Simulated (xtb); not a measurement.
# doublet C3H7N− at GFN2-xTB (ALPB hexane)

Wanted: a structure relaxation of doublet C3H7N−. The job is set up through a Python script.

Program for the calculation: xtb 6.7.1.

3 further runs of the same task are left out: 3 set aside as unsound or not needed.

### 1 The system as given

C3H7N− has 11 atoms, charge -1, and is taken as a doublet. SMILES of the parent species: `CC(C)=N`. Geometry: embedded from SMILES. That shape belongs to the parent species and isn't relaxed for this state. The run starts from this shape.

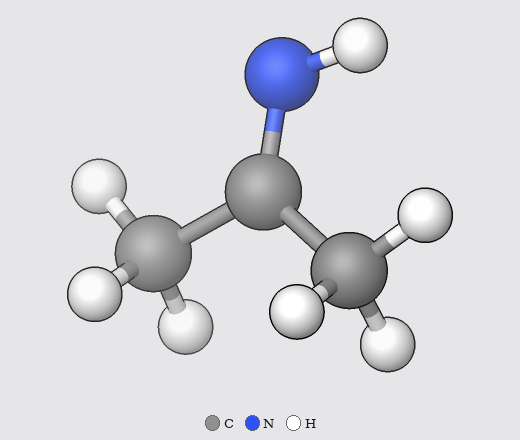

Viewed from a chosen angle; carbon grey, nitrogen blue, hydrogen white.

### 2 A structure relaxation at GFN2-xTB (ALPB hexane)

Input file xcontrol:

```
$opt
   exact rf
$scc
   broydamp=0.1
$end
```

Input file conf.xyz:

```xyz
11

C     -1.140274    0.544798   -0.051581
C      0.030461   -0.398891   -0.074377
C      1.394846    0.155825    0.225168
N     -0.107699   -1.656496   -0.341521
H     -0.979782    1.335322   -0.789616
H     -1.221171    0.994032    0.941911
H     -2.072116    0.023390   -0.284257
H      1.637411    0.932987   -0.504485
H      1.395906    0.591541    1.227846
H      2.151636   -0.631654    0.175459
H     -1.089217   -1.890854   -0.524546
```

Input file calc.py:

```python
from pathlib import Path
import subprocess as sp
from rdkit import Chem
from rdkit.Chem import AllChem

smiles = "CC(C)=N"
mol = Chem.AddHs(Chem.MolFromSmiles(smiles))
params = AllChem.ETKDGv3()
params.randomSeed = 72
AllChem.EmbedMolecule(mol, params)
AllChem.MMFFOptimizeMolecule(mol)
Path("conf.xyz").write_text(Chem.MolToXYZBlock(mol))

cmd = ["xtb", "conf.xyz", "-c", "-1", "-u", "1", "--opt", "-I", "xcontrol", "--gfn", "2", "--wbo", "--dipole", "--alpb", "hexane"]
with open("xtb.out", "w") as log:
    sp.run(cmd, stdout=log, stderr=sp.DEVNULL)
print(open("xtb.out").read())
```

Launch:

```sh
$ python calc.py
```

Standard output:

```text
* xtb version 6.7.1
   ID    Z sym.   atoms
    1    6 C      1-3
    2    7 N      4
    3    1 H      5-11

           -------------------------------------------------
          |                Calculation Setup                |
           -------------------------------------------------

          program call               : xtb conf.xyz -c -1 -u 1 --opt -I xcontrol --gfn 2 --wbo --dipole --alpb hexane
          coordinate file            : conf.xyz
          omp threads                :                     1

           -------------------------------------------------
          |                 G F N 2 - x T B                 |
           -------------------------------------------------

      * Hamiltonian:
        H0-scaling (s, p, d)           1.850000    2.230000    2.230000
        zeta-weighting                 0.500000
      * Dispersion:
        s8                             2.700000
        a1                             0.520000
        a2                             5.000000
        s9                             5.000000
      * Repulsion:
        kExp                           1.500000    1.000000
        rExp                           1.000000
      * Coulomb:
        alpha                          2.000000
        third order                    shell-resolved
        anisotropic                    true
        a3                             3.000000
        a5                             4.000000
        cn-shift                       1.200000
        cn-exp                         4.000000
        max-rad                        5.000000

      * Solvation model:               ALPB
        Solvent                        hexane
        Parameter file                 internal GFN2-xTB/ALPB
        Dielectric constant                1.8800E+00
        Reference state                gsolv [1 M gas/solution]
        Free energy shift                  4.8134E-03 Eh       3.0204E+00 kcal/mol
        Temperature                        2.9815E+02 K
        Density                            6.6000E-01 kg/L
        Solvent mass                       8.6180E+01 g/mol
        Interaction kernel             P16
        Born radius scaling (c1)           1.1040E+00
        Born radii integrator          GBOBC
        Born offset                        0.0000E+00 a0       0.0000E+00 AA
        H-bond correction              false
        Ion screening                  false
        Surface tension                    1.0000E-05 Eh       1.5569E+01 dyn/cm
        Grid points                               230 per atom

          ...................................................
          :                      SETUP                      :
          :.................................................:
          :  # basis functions                  23          :
          :  # atomic orbitals                  23          :
          :  # shells                           15          :
          :  # electrons                        25          :
          :  max. iterations                   250          :
          :  Hamiltonian                  GFN2-xTB          :
          :  restarted?                      false          :
          :  GBSA solvation                   true          :
          :  PC potential                    false          :
          :  electronic temp.          300.0000000     K    :
          :  accuracy                    1.0000000          :
          :  -> integral cutoff          0.2500000E+02      :
          :  -> integral neglect         0.1000000E-07      :
          :  -> SCF convergence          0.1000000E-05 Eh   :
          :  -> wf. convergence          0.1000000E-03 e    :
          :  Broyden damping             0.1000000          :
          :  net charge                         -1          :
          :  unpaired electrons                  1          :
          ...................................................

 iter      E             dE          RMSdq      gap      omega  full diag
   1    -13.1594493 -0.131594E+02  0.303E+00    7.36       0.0  T
   2    -13.1808159 -0.213666E-01  0.244E+00    7.20       1.0  T
   3    -13.2075373 -0.267214E-01  0.107E+00    6.59       1.0  T
[... 8 lines of this table left out ...]
  12    -13.2081038 -0.126402E-08  0.320E-04    6.64      94.2  T

   *** convergence criteria satisfied after 12 iterations ***

         #    Occupation            Energy/Eh            Energy/eV
      -------------------------------------------------------------
         1        2.0000           -0.4893809             -13.3167
       ...           ...                  ...                  ...
         7        2.0000           -0.3668665              -9.9829
         8        2.0000           -0.3649500              -9.9308
         9        2.0000           -0.3315324              -9.0215
[... 8 lines of this table left out ...]
        18                          0.3133537               8.5268
       ...                                ...                  ...
        23                          0.6894669              18.7614
      -------------------------------------------------------------
                  HL-Gap            0.2438366 Eh            6.6351 eV
             Fermi-level           -0.0162840 Eh           -0.4431 eV

[... 12 lines left out ...]
         :: total energy             -13.024818654546 Eh    ::
[... 45 lines left out ...]
          :   energy convergence         0.5000000E-05 Eh   :
          :   grad. convergence          0.1000000E-02 Eh/α :
[... 26 lines left out ...]
 * total energy  :   -13.0248187 Eh     change       -0.2963585E-09 Eh
[... 16 lines left out ...]
 * total energy  :   -13.0366524 Eh     change       -0.1183375E-01 Eh
[... 16 lines left out ...]
 * total energy  :   -13.0373156 Eh     change       -0.6632395E-03 Eh
[... 18 lines left out ...]
 * total energy  :   -13.0374075 Eh     change       -0.9189543E-04 Eh
[... 16 lines left out ...]
 * total energy  :   -13.0374118 Eh     change       -0.4296797E-05 Eh
[... 17 lines left out ...]
 * total energy  :   -13.0374133 Eh     change       -0.1464540E-05 Eh
[... 4 lines left out ...]
   *** GEOMETRY OPTIMIZATION CONVERGED AFTER 6 ITERATIONS ***
[... 2 lines left out ...]
 total energy gain   :        -0.0125946 Eh       -7.9033 kcal/mol
[... 15 lines left out ...]
 final structure:
[... 34 lines left out ...]
          |                Final Singlepoint                |
[... 18 lines left out ...]
          :  -> SCF convergence          0.1000000E-05 Eh   :
          :  -> wf. convergence          0.1000000E-03 e    :
[... 10 lines left out ...]
   *** convergence criteria satisfied after 3 iterations ***
[... 16 lines left out ...]
 SCC (total)                   0 d,  0 h,  0 min,  0.002 sec
 SCC setup                      ...        0 min,  0.000 sec (  6.508%)
 Dispersion                     ...        0 min,  0.000 sec (  0.961%)
 classical contributions        ...        0 min,  0.000 sec (  0.418%)
 integral evaluation            ...        0 min,  0.000 sec ( 20.175%)
 iterations                     ...        0 min,  0.000 sec ( 25.114%)
 molecular gradient             ...        0 min,  0.001 sec ( 43.783%)
 printout                       ...        0 min,  0.000 sec (  2.628%)

         :::::::::::::::::::::::::::::::::::::::::::::::::::::
         ::                     SUMMARY                     ::
         :::::::::::::::::::::::::::::::::::::::::::::::::::::
         :: total energy             -13.037413299873 Eh    ::
         :: total w/o Gsasa/hb       -13.033943191903 Eh    ::
         :: gradient norm              0.000557891301 Eh/a0 ::
         :: HOMO-LUMO gap              7.295976552559 eV    ::
         ::.................................................::
         :: SCC energy               -13.197682156835 Eh    ::
         :: -> isotropic ES            0.165381672495 Eh    ::
         :: -> anisotropic ES          0.013457226681 Eh    ::
         :: -> anisotropic XC          0.008094642776 Eh    ::
         :: -> dispersion             -0.006009091033 Eh    ::
         :: -> Gsolv                  -0.060962466130 Eh    ::
         ::    -> Gelec               -0.057492358160 Eh    ::
         ::    -> Gsasa               -0.008283463789 Eh    ::
         ::    -> Ghb                  0.000000000000 Eh    ::
         ::    -> Gshift               0.004813355820 Eh    ::
         :: repulsion energy           0.160268856962 Eh    ::
         :: add. restraining           0.000000000000 Eh    ::
         :: total charge              -1.000000000000 e     ::
         :::::::::::::::::::::::::::::::::::::::::::::::::::::

           -------------------------------------------------
          |                Property Printout                |
           -------------------------------------------------

    * Orbital Energies and Occupations

         #    Occupation            Energy/Eh            Energy/eV
      -------------------------------------------------------------
         1        2.0000           -0.4914745             -13.3737
         2        2.0000           -0.4800859             -13.0638
         3        2.0000           -0.4355113             -11.8509
[... 19 lines of this table left out ...]
        23                          0.5315122              14.4632
      -------------------------------------------------------------
                  HL-Gap            0.2681222 Eh            7.2960 eV
             Fermi-level           -0.0372933 Eh           -1.0148 eV

     #   Z          covCN         q      C6AA      α(0)
     1   6 C        3.747    -0.064    21.796     6.659
     2   6 C        2.864    -0.073    29.828     8.952
     3   6 C        3.750    -0.070    21.897     6.674
[... 7 lines of this table left out ...]
    11   1 H        0.859     0.006     2.981     2.705

 Mol. C6AA /au·bohr⁶  :       1165.740256
 Mol. C8AA /au·bohr⁸  :      23828.232106
 Mol. α(0) /au        :         52.091413

Wiberg/Mayer (AO) data.
largest (>0.10) Wiberg bond orders for each atom

 ---------------------------------------------------------------------------
     #   Z sym  total        # sym  WBO       # sym  WBO       # sym  WBO
 ---------------------------------------------------------------------------
     1   6 C    3.975 --     2 C    1.009     7 H    0.986     5 H    0.968
                             6 H    0.967
     2   6 C    3.544 --     4 N    1.455     3 C    1.022     1 C    1.009
     3   6 C    3.983 --     2 C    1.022    10 H    0.989     8 H    0.969
                             9 H    0.969
     4   7 N    2.530 --     2 C    1.455    11 H    0.981
     5   1 H    0.998 --     1 C    0.968
     6   1 H    0.998 --     1 C    0.967
[... 4 lines of this table left out ...]
    11   1 H    1.000 --     4 N    0.981
 ---------------------------------------------------------------------------

Topologies differ in total number of bonds
Writing topology from bond orders to xtbtopo.mol

molecular dipole:
                 x           y           z       tot (Debye)
 q only:        0.081       1.677       0.341
   full:       -0.255       2.136       0.388       5.556
molecular quadrupole (traceless):
                xx          xy          yy          xz          yz          zz
 q only:        2.106      -0.156      -6.121      -0.363      -2.109       4.015
  q+dip:        3.939       1.316      -7.943       0.188      -2.257       4.004
   full:        4.056       1.515      -8.010       0.252      -2.231       3.954

           -------------------------------------------------
          |                Geometry Summary                 |
           -------------------------------------------------

      molecular mass/u    :       57.0944962
   center of mass at/Å    :        0.0324604      -0.3418369      -0.0635958
  moments of inertia/u·Å² :        0.5631222E+02   0.5916183E+02   0.1091793E+03
rotational constants/cm⁻¹ :        0.2993601E+00   0.2849410E+00   0.1544032E+00

 * 6 selected distances

     #   Z          #   Z                                           value/Å
     1   6 C        5   1 H                                       1.1108809
     1   6 C        6   1 H                                       1.1109891 (max)
     1   6 C        7   1 H                                       1.0923077
     3   6 C        8   1 H                                       1.1090313
     3   6 C        9   1 H                                       1.1091536
     3   6 C       10   1 H                                       1.0877814 (min)

 * 1 distinct bonds (by element types)

   Z      Z             #   av. dist./Å        max./Å        min./Å
   1 H    6 C           6     1.1033573     1.1109891     1.0877814

optimized geometry written to: xtbopt.xyz

           -------------------------------------------------
          | TOTAL ENERGY              -13.037413299873 Eh   |
          | GRADIENT NORM               0.000557891301 Eh/α |
          | HOMO-LUMO GAP               7.295976552559 eV   |
           -------------------------------------------------

------------------------------------------------------------------------
------------------------------------------------------------------------
 total:
 * wall-time:     0 d,  0 h,  0 min,  0.025 sec
 *  cpu-time:     0 d,  0 h,  0 min,  0.025 sec
 * ratio c/w:     1.000 speedup
 SCF:
 * wall-time:     0 d,  0 h,  0 min,  0.003 sec
 *  cpu-time:     0 d,  0 h,  0 min,  0.003 sec
 * ratio c/w:     1.000 speedup
 ANC optimizer:
 * wall-time:     0 d,  0 h,  0 min,  0.016 sec
 *  cpu-time:     0 d,  0 h,  0 min,  0.016 sec
 * ratio c/w:     1.000 speedup
```

Run time: 0.2 s. Hardware: 1 thread of Intel Xeon 6975P-C (Granite Rapids), shared host.

Steps, from the record of the run:

```csv
step,energy from the first frame kept (eV)
0,0.0000
1,-0.3220
2,-0.3401
3,-0.3426
4,-0.3427
5,-0.3427
```

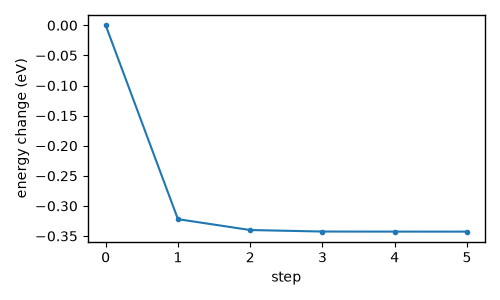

Energy along the run.

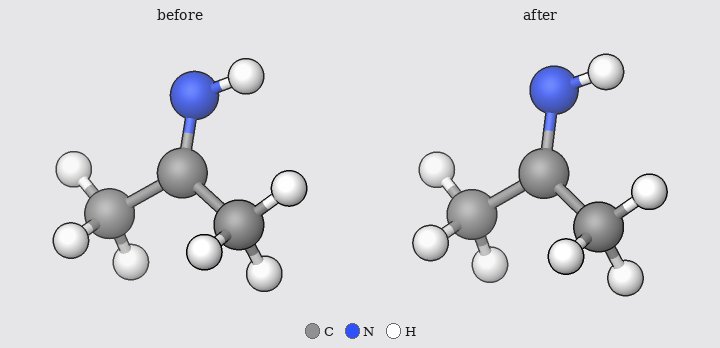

Before and after, at one scale.

After the run. Bond lengths: C1–C2 1.496 Å, C2–C3 1.490 Å, C2–N4 1.386 Å, C1–H5 1.111 Å, C1–H6 1.111 Å, C1–H7 1.092 Å, C3–H8 1.109 Å, C3–H9 1.109 Å, C3–H10 1.088 Å, N4–H11 1.030 Å. Some angles: C1–C2–C3 116.1°, C1–C2–N4 125.8°, C3–C2–N4 118.1°, C2–C1–H5 112.6°, C2–C1–H6 112.7°, C2–C1–H7 111.0°, C2–C3–H8 112.6°, C2–C3–H9 112.6°, C2–C3–H10 109.4°, C2–N4–H11 108.0°.

### 3 Summary of results

At GFN2-xTB (ALPB hexane):

| quantity | value |
| --- | --- |
| total energy at the end | -13.03741 Eh |
| HOMO energy (partly filled) | -1.85 eV |
| LUMO energy | 5.45 eV |
| dispersion energy | -15.78 kJ/mol |
| solvent term in the energy | -160.1 kJ/mol |
| mean polarisability (D4 model) | 52.1 bohr³ |

At the final geometry: Bond lengths: C1–C2 1.496 Å, C2–C3 1.490 Å, C2–N4 1.386 Å, C1–H5 1.111 Å, C1–H6 1.111 Å, C1–H7 1.092 Å, C3–H8 1.109 Å, C3–H9 1.109 Å, C3–H10 1.088 Å, N4–H11 1.030 Å. Some angles: C1–C2–C3 116.1°, C1–C2–N4 125.8°, C3–C2–N4 118.1°, C2–C1–H5 112.6°, C2–C1–H6 112.7°, C2–C1–H7 111.0°, C2–C3–H8 112.6°, C2–C3–H9 112.6°, C2–C3–H10 109.4°, C2–N4–H11 108.0°. The optimisation took 6 steps and changed the energy by -0.343 eV.
